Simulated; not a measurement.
## 1T-BiTeI under Bi2Te3 quintuple layer, AA: dipole of the cell against applied field, fitted and tested on a withheld row

System: 1T-BiTeI under Bi2Te3 quintuple layer, AA, 1 I, 3 Bi and 4 Te in the cell. Cell as run: a = 4.342, b = 4.342, c = 33.232 Å, angles 90.0, 90.0, 120.0°, 8 atoms. From the study “Stack of 1T-BiTeI under Bi2Te3 quintuple layer, unshifted in a perpendicular field”.

Method: plane-wave DFT, PBE-D3(BJ), built-in PAW; response to a field along the normal, atoms held. The program's warnings: xc potential rough in thin density. Semilocal functionals give gaps that are too small, and excitons are not included. The field series itself is without spin-orbit coupling.

Computed values, one withheld:

| applied field (V/Å) | dipole of the cell (e·Å) |
| --- | --- |
| -0.3 | -0.416 |
| -0.1 | ? |
| 0 | 0.031 |
| 0.1 | 0.179 |
| 0.5 | 0.774 |

Q: What dipole of the cell should the row at applied field = -0.1 V/Å hold? Fit a suitable law to the other rows.

**Law.** In a weak field the induced dipole is proportional to the field, so the points should lie on a straight line whose intercept is the permanent dipole. In symbols, p = c0 + c1 F, with dipole of the cell in e·Å.

**Fit.** Least squares on 4 rows: the means are 0.075 for F and 0.142 for the value; the sums about the means are Sxx = 0.3275 and Sxy = 0.4871. So c1 = Sxy/Sxx = 1.48733 and c0 = 0.142 − c1 × 0.075 = 0.03045.

| applied field (V/Å) | computed | fit | computed − fit |
| --- | --- | --- | --- |
| -0.3 | -0.416 | -0.4157 | -0.0003 |
| 0 | 0.031 | 0.0305 | 0.0005 |
| 0.1 | 0.179 | 0.1792 | -0.0002 |
| 0.5 | 0.774 | 0.7741 | -0.0001 |

The slope, 1.49 e Å²/V, is the response of the cell; times 14.40 eV Å it is a polarisability volume α of 21.4 Å³. Over the cell's area of 16.32 Å², 4πα/A = 16.5 Å, which in a slab model is d (1 − 1/ε).

**Prediction.** At applied field = -0.1 V/Å the law predicts -0.1183 e·Å. The computed value is -0.118 e·Å, within one unit of its last digit of the prediction. The row lies between fitted rows, so this is an interpolation. The miss is of the size of the rounding of the printed values.

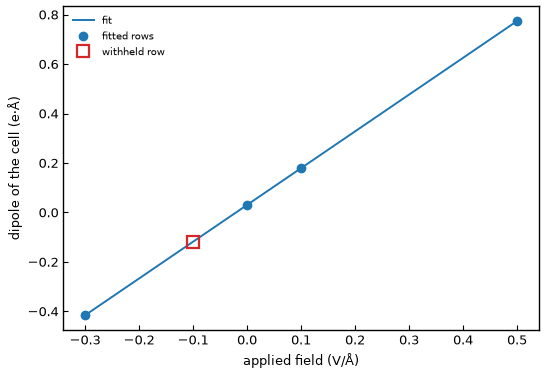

The rows, the fitted law and the withheld row.

Measured cost of this study's runs, whether or not they are used above (PBE-D3(BJ), Bi3Te4I, 8 atoms, k-mesh 12×12×1, cutoff 420 eV), all on 4 threads of Arm Neoverse V1, shared host:

| run | runs | wall time |
| --- | --- | --- |
| SCF, bands and DOS | 2 | 85 to 89 s each |
| SCF and bands | 3 | 74 to 80 s each |

[Hosts, paths, dates, database ids (printed as entryN), source tags and the programs' standing remarks are cut or masked in the printed files.]

[Maps of the electrostatic potential energy from the program leave out the sawtooth potential of an applied field or a dipole correction, so their vacuum need not be flat; planar profiles and work functions include it.]
